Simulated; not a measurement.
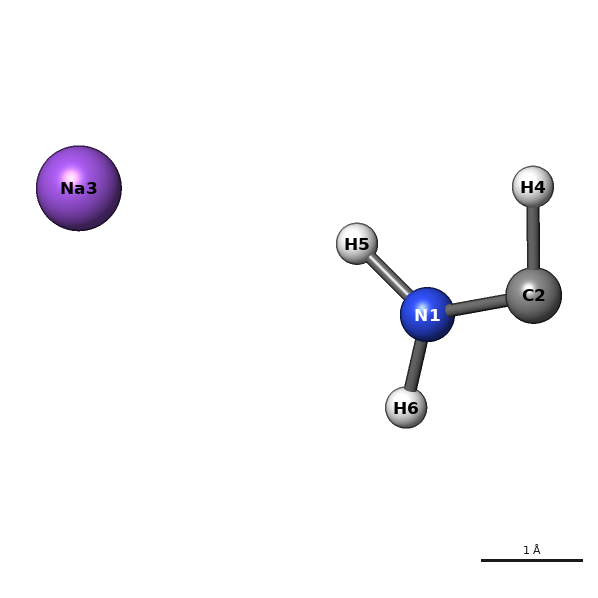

The atoms are numbered. Charge −1, singlet. The geometry was computed by an optimisation with PBE0-D4/def2-TZVPD. No frequency run is at hand to confirm it as a minimum.

Which atoms are bonded, and how long are the bonds?

```json
{"bond": "N1–C2", "length (Å)": "1.298"}
{"bond": "N1–H5", "length (Å)": "1.027"}
{"bond": "N1–H6", "length (Å)": "1.014"}
{"bond": "C2–H4", "length (Å)": "1.110"}
```

The PBE0-D4/def2-TZVPD run behind this (6 atoms in its input) took 28 s of wall time on 2 threads of Arm Neoverse V2. The host was shared with other jobs. The program was a development build.
